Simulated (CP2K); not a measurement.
# PBE/TZV2P-MOLOPT-PBE-GTH (core potential) run of C2H8OSi (SMILES CC[SiH2]O)

Aim: the energy change on altering one bond length of C2H8OSi at PBE/TZV2P-MOLOPT-PBE-GTH (core potential), from 2 runs. 

The results are computed with CP2K 2026.2.

### 1 Starting point

The species is C2H8OSi (12 atoms), meant as a singlet with charge 0. SMILES: `CC[SiH2]O`. Geometry: relaxed at PBE0-D4/def2-TZVP. This is one conformer, not always the lowest.

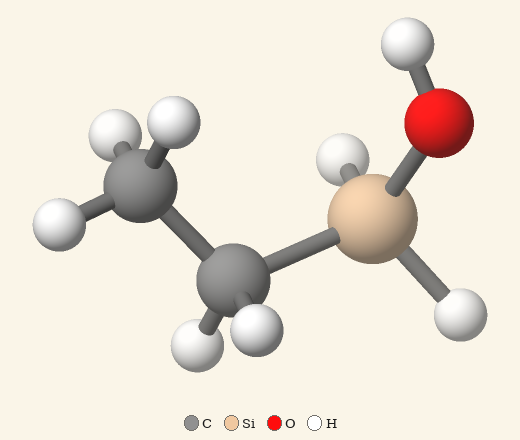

Viewed from a chosen angle; carbon grey, silicon light orange, oxygen red, hydrogen white.

### 2 The energy at PBE/TZV2P-MOLOPT-PBE-GTH (core potential)

Contents of qs.inp:

```
&GLOBAL
  PROJECT_NAME qs
  RUN_TYPE ENERGY
  PRINT_LEVEL MEDIUM
&END
&FORCE_EVAL
  METHOD Quickstep
  &DFT
    BASIS_SET_FILE_NAME BASIS_MOLOPT_UZH
    POTENTIAL_FILE_NAME POTENTIAL_UZH
    ! Quickstep
    &QS
      METHOD GPW
      EPS_DEFAULT 1.0E-10
    &END
    ! plane-wave cutoff in Ry
    &MGRID
      CUTOFF 400
      REL_CUTOFF 50
      NGRIDS 4
    &END
    &POISSON
      PERIODIC NONE
      POISSON_SOLVER MULTIPOLE
    &END
    ! self-consistent field
    &SCF
      SCF_GUESS ATOMIC
      EPS_SCF 1.0E-06
      MAX_SCF 80
      ADDED_MOS 10
      &DIAGONALIZATION
        ALGORITHM STANDARD
      &END
      &MIXING
        METHOD PULAY_MIXING
        ALPHA 0.2
        NBUFFER 8
      &END
    &END
    &XC
      &XC_FUNCTIONAL PBE
      &END
    &END
    ! extra output
    &PRINT
      &MOMENTS
        PERIODIC F
        REFERENCE COM
        MAX_MOMENT 1
      &END
      &MO ON
        ENERGIES T
        OCCUPATION_NUMBERS T
        NDIGITS 6
        &EACH
          QS_SCF 0
        &END
        ADD_LAST NUMERIC
      &END
      &HIRSHFELD OFF
      &END
    &END
  &END
  ! atoms, cell and kinds
  &SUBSYS
    ! box in angstrom
    &CELL
      ABC 11.9 10.8 10.1
      PERIODIC NONE
    &END
    &COORD
      C     -1.462000    -0.315100    -0.130400
      C     -0.193100    -0.595200     0.670600
      Si     1.348100     0.138200    -0.088600
      O      1.258000     1.782700    -0.229600
      H     -1.384700    -0.701300    -1.150800
      H     -1.659100     0.758300    -0.198700
      H     -2.341400    -0.775300     0.326800
      H     -0.292100    -0.210900     1.691700
      H     -0.031100    -1.675800     0.767200
      H      1.555800    -0.473500    -1.435500
      H      2.530600    -0.124900     0.769100
      H      0.748100     2.137600    -0.957900
    &END
    &TOPOLOGY
      &CENTER_COORDINATES
      &END
    &END
    &KIND C
      BASIS_SET TZV2P-MOLOPT-PBE-GTH-q4
      POTENTIAL GTH-PBE-q4
    &END
    &KIND Si
      BASIS_SET TZV2P-MOLOPT-PBE-GTH-q4
      POTENTIAL GTH-PBE-q4
    &END
    &KIND O
      BASIS_SET TZV2P-MOLOPT-PBE-GTH-q6
      POTENTIAL GTH-PBE-q6
    &END
    &KIND H
      BASIS_SET TZV2P-MOLOPT-PBE-GTH-q1
      POTENTIAL GTH-PBE-q1
    &END
  &END
&END
```

Run with:

```
$ OMP_NUM_THREADS=1 cp2k.psmp -i qs.inp > qs.out 2>&1
```

The log of the run, cut to the lines that bear on the results:

```text
CP2K| version string:                                       CP2K version 2026.2
[...]
 GLOBAL| Method name                                                        CP2K
[...]
 GLOBAL| Run type                                                         ENERGY
[...]
 DFT| Spin restricted Kohn-Sham (RKS) calculation                            RKS
 DFT| Multiplicity                                                             1
[...]
 DFT| Charge                                                                   0
[...]
 FUNCTIONAL| PBE:
 QS| Method:                                                                 GPW
[...]
 QS| Density cutoff [a.u.]:                                                200.0
[...]
 QS| Relative density cutoff [a.u.]:                                        25.0
[...]
                             - Atoms:                                         12
[...]
                             - Spherical basis functions:                    228
[...]
 Number of electrons:                                                         26
[...]
     1 NoMix/Diag. 0.20E+00    1.9     0.87536945       -35.5073469530 -3.55E+01
[...]
    20 Pulay/Diag. 0.20E+00    2.2     0.00000087       -36.1240004615 -1.07E-07
  *** SCF run converged in    20 steps ***
[...]
  Overlap energy of the core charge distribution:               0.00000149214146
  Self energy of the core charge distribution:                -89.71392315114697
  Core Hamiltonian energy:                                     26.60679268796813
  Hartree energy:                                              38.12283634093037
  Exchange-correlation energy:                                -11.13970783140765
  Total energy:                                               -36.12400046151465
[...]
                     Mulliken Population Analysis
 #  Atom  Element  Kind  Atomic population                           Net charge
       1     C        1          3.826651                              0.173349
       2     C        1          3.830798                              0.169202
       3     Si       2          3.444371                              0.555629
       4     O        3          6.416375                             -0.416375
       5     H        4          1.075105                             -0.075105
       6     H        4          1.080356                             -0.080356
       7     H        4          1.054502                             -0.054502
       8     H        4          1.080728                             -0.080728
       9     H        4          1.088179                             -0.088179
      10     H        4          1.119658                             -0.119658
      11     H        4          1.106295                             -0.106295
      12     H        4          0.876983                              0.123017
[...]
  Dipole moment [Debye]
    X= -0.1425380E+01 Y= -0.4015473E+00 Z= -0.5934261E+00  Total=      1.5953378
 ENERGY| Total FORCE_EVAL ( QS ) energy [hartree]            -36.124000461514655
[...]
```

It took 45 s on 1 thread of Arm Neoverse V1, shared host; peak memory 1.6 GiB.

### 3 The distorted shape

Contents of job.inp:

```
&FORCE_EVAL
   METHOD QUICKSTEP
   &DFT
      BASIS_SET_FILE_NAME BASIS_MOLOPT_UZH
      POTENTIAL_FILE_NAME POTENTIAL_UZH
      CHARGE 0
      MULTIPLICITY 1
      &QS
         METHOD GPW
         EPS_DEFAULT 1.0E-10
      &END QS
      &MGRID
         CUTOFF 400
         REL_CUTOFF 50
         NGRIDS 4
      &END MGRID
      &POISSON
         PERIODIC NONE
         POISSON_SOLVER MULTIPOLE
      &END POISSON
      # self-consistent field
      &SCF
         SCF_GUESS ATOMIC
         EPS_SCF 1.0E-06
         MAX_SCF 40
         &OT ON
            MINIMIZER DIIS
            PRECONDITIONER FULL_ALL
         &END OT
         &OUTER_SCF
            EPS_SCF 1.0E-06
            MAX_SCF 8
         &END OUTER_SCF
      &END SCF
      &XC
         &XC_FUNCTIONAL PBE
         &END XC_FUNCTIONAL
      &END XC
      &PRINT
         &MOMENTS
            PERIODIC F
            REFERENCE COM
            MAX_MOMENT 1
         &END MOMENTS
         &MO_CUBES
            NLUMO 1
            NHOMO -1
            WRITE_CUBE F
         &END MO_CUBES
         &HIRSHFELD OFF
         &END HIRSHFELD
      &END PRINT
   &END DFT
   &SUBSYS
      &CELL
         ABC [angstrom] 12.9 10.8 10.5
         PERIODIC NONE
      &END CELL
      &COORD
         C      4.385830     5.078084     4.528744
         C      6.669870     4.573900     5.970556
         Si     8.211070     5.307300     5.211356
         O      8.120970     6.951800     5.070356
         H      4.463130     4.691884     3.508344
         H      4.188730     6.151484     4.460444
         H      3.506430     4.617884     4.985944
         H      6.570870     4.958200     6.991656
         H      6.831870     3.493300     6.067156
         H      8.418770     4.695600     3.864456
         H      9.393570     5.044200     6.069056
         H      7.611070     7.306700     4.342056
      &END COORD
      &KIND C
         BASIS_SET TZV2P-MOLOPT-PBE-GTH-q4
         POTENTIAL GTH-PBE-q4
      &END KIND
      &KIND Si
         BASIS_SET TZV2P-MOLOPT-PBE-GTH-q4
         POTENTIAL GTH-PBE-q4
      &END KIND
      &KIND O
         BASIS_SET TZV2P-MOLOPT-PBE-GTH-q6
         POTENTIAL GTH-PBE-q6
      &END KIND
      &KIND H
         BASIS_SET TZV2P-MOLOPT-PBE-GTH-q1
         POTENTIAL GTH-PBE-q1
      &END KIND
   &END SUBSYS
&END FORCE_EVAL

&GLOBAL
   PROJECT_NAME job
   RUN_TYPE ENERGY
   PRINT_LEVEL MEDIUM
&END GLOBAL
```

Run with:

```
$ OMP_NUM_THREADS=1 cp2k.psmp -i job.inp > job.out 2>&1
```

The log of the run, cut to the lines that bear on the results:

```text
CP2K| version string:                                       CP2K version 2026.2
[...]
 GLOBAL| Method name                                                        CP2K
[...]
 GLOBAL| Run type                                                         ENERGY
[...]
 DFT| Spin restricted Kohn-Sham (RKS) calculation                            RKS
 DFT| Multiplicity                                                             1
[...]
 DFT| Charge                                                                   0
[...]
 FUNCTIONAL| PBE:
 QS| Method:                                                                 GPW
[...]
 QS| Density cutoff [a.u.]:                                                200.0
[...]
 QS| Relative density cutoff [a.u.]:                                        25.0
[...]
                             - Atoms:                                         12
[...]
                             - Spherical basis functions:                    228
[...]
 Number of electrons:                                                         26
[...]
     1 OT DIIS     0.15E+00    2.0     0.09769524       -33.6782007120 -3.37E+01
[...]
    27 OT DIIS     0.15E+00    2.0     0.00000075       -35.9816300632 -3.98E-10
  *** SCF run converged in    27 steps ***
[...]
  Overlap energy of the core charge distribution:               0.00000148275445
  Self energy of the core charge distribution:                -89.71392315114697
  Core Hamiltonian energy:                                     26.14785562321811
  Hartree energy:                                              38.51811176037194
  Exchange-correlation energy:                                -10.93367577840912
  Total energy:                                               -35.98163006321158
[...]
  Dipole moment [Debye]
    X= -0.1343738E+01 Y= -0.3348979E+00 Z= -0.7063908E+00  Total=      1.5545980
[...]
 WARNING : did not converge in ot_eigensolver
 number of iterations          299  exceeded maximum
 current gradient / target gradient   7.0437157030178238E-005  /    1.0000000000000001E-005
[...]
 HOMO - LUMO gap [eV] :    2.501449
 ENERGY| Total FORCE_EVAL ( QS ) energy [hartree]            -35.981630063211583
[...]
```

Run time: 58 s. Hardware: 1 thread of Arm Neoverse V1, shared host; peak memory 1.1 GiB.

### 4 What came out

At PBE/TZV2P-MOLOPT-PBE-GTH (core potential):

| quantity | value |
| --- | --- |
| first shape: total energy | -36.12400 Eh |
| first shape: dipole moment | 1.60 D |
| first shape: HOMO energy | -6.67 eV |
| first shape: LUMO energy | -0.56 eV |
| first shape: HOMO–LUMO gap | 6.12 eV |
| distorted shape: total energy | -35.98163 Eh |
| distorted shape: dipole moment | 1.55 D |
| distorted shape: HOMO energy | -6.26 eV |
| distorted shape: LUMO energy | -3.76 eV |
| distorted shape: HOMO–LUMO gap | 2.50 eV |
| energy change with the C1–C2 bond stretched from 1.526 to 2.748 Å | 3.874 eV |

What this shows: One bond (distorted shape) is far stretched, which a spin-restricted single reference describes badly; a broken-symmetry solution may lie lower. With the C1–C2 bond stretched from 1.526 to 2.748 Å the energy rises by 3.87 eV (89 kcal/mol). The first shape isn't relaxed at this level, so the change isn't measured from a minimum. A restricted reference can't describe the breaking bond well at this length.
